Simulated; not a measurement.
# H$_{9}$NOSi$_{3}$: what the fields show

```xyz
14

O    -0.2121    2.6383   -0.2511
Si    0.6845    1.2516   -0.6987
Si    1.1053    0.3599    1.5397
N    -1.1103    0.0117   -0.8390
Si   -0.8128   -1.7688   -0.8741
H    -0.4654    2.7520    0.6765
H    -1.7304    0.2920   -0.0770
H     1.5826   -1.0585    1.5998
H    -0.1215    0.4086    2.4174
H     2.1312    1.1751    2.2613
H    -1.5324    0.3632   -1.6987
H    -1.8372   -2.4334   -1.7191
H    -0.9120   -2.2296    0.5262
H     0.5355   -1.9836   -1.4380
```

Level of theory: RKS B3LYP-D4/6-31G*.

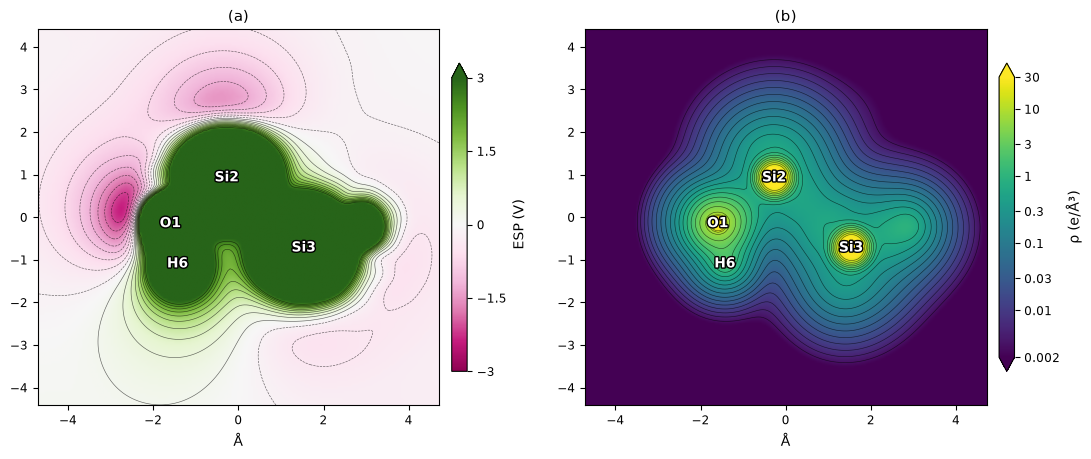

Figure 1. (a) electrostatic potential; (b) total electron density on the plane of atoms O1, Si2 and Si3.

### Describe what can be read from this map.

The section cuts through O, Si and H sites. Si–O (1.71 Å): the density is about 0.98 e/Å³ at the midpoint. Si–Si (2.45 Å): the density is about 0.56 e/Å³ at the midpoint. O–H (0.97 Å): ρ at the midpoint is about 3.6 e/Å³. In this plane, outside the dense part of the molecule, the potential is most negative (−2.4 V) near O1.

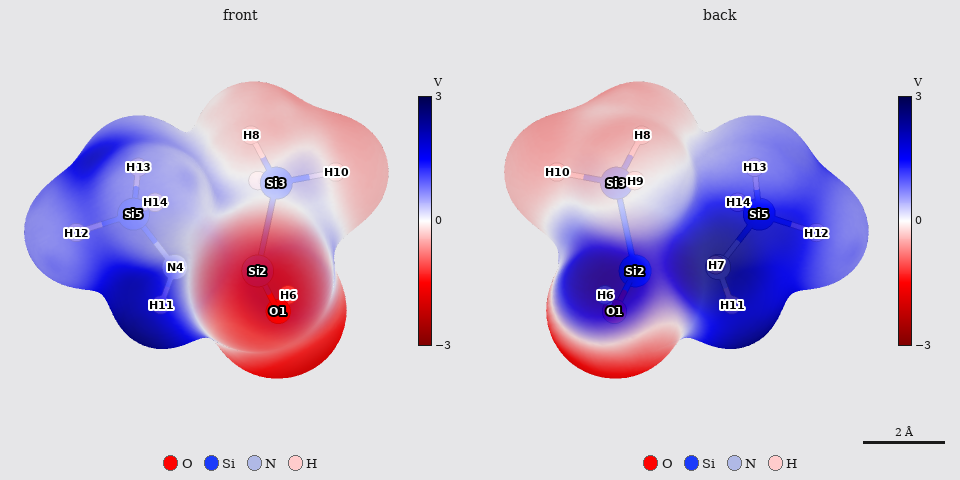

Figure 2. The electrostatic potential painted on the density surface at 0.002 e/bohr³, seen from the front and from behind; the colour scale runs from red (negative) to blue (positive).

### Where is the surface potential most negative and most positive?

The most negative region (about −1.8 V) lies over O1, the most positive (about +2.6 V) over H7 and H11. O1 is a likely acceptor of a hydrogen bond.

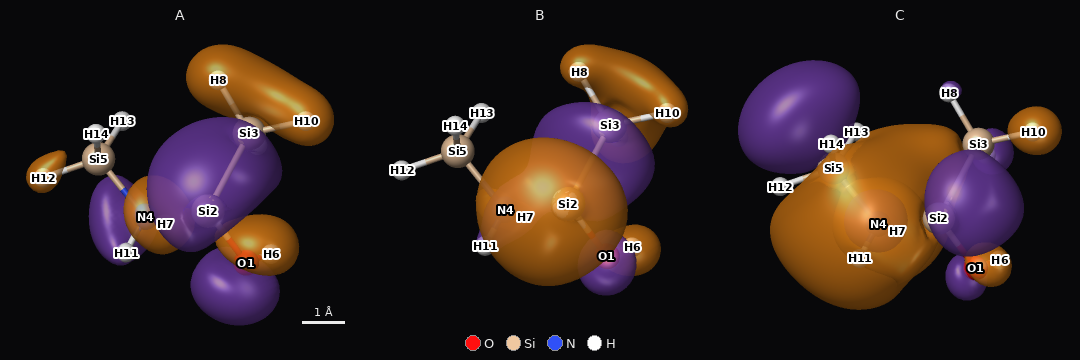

Figure 3. Three frontier orbitals at ±0.06 Å⁻³ᐟ² (orange and purple are the two phases), in no order.

### Order the three orbitals by energy and name them.

A is the HOMO−1 (−7.47 eV). It lies mainly on O1 (about 30 %), Si2 (about 25 %), Si3 (about 15 %) and N4 (about 15 %). B is the HOMO (−5.04 eV). By Hirshfeld shares it lies mainly on Si2 (about 60 %) and Si3 (about 20 %). C is the LUMO (−0.79 eV). Its weight (Hirshfeld) is mainly on Si5 (about 35 %), Si2 (about 20 %), N4 (about 10 %), H11 (about 5 %) and Si3 (about 5 %).

### What is the HOMO–LUMO gap?

4.25 eV between the orbital energies.

The B3LYP-D4/6-31G* relaxation behind this (14 atoms in its input) took 1.9 min of wall time on 2 threads of Arm Neoverse V1, with a peak memory of 0.25 GiB. The command was `dft run input.yaml --threads 2 --pin off --max-ram 3072MiB --backend cpu --events-out ev --progress --plain --runs-dir out`. The host was shared, and the program was a development build.
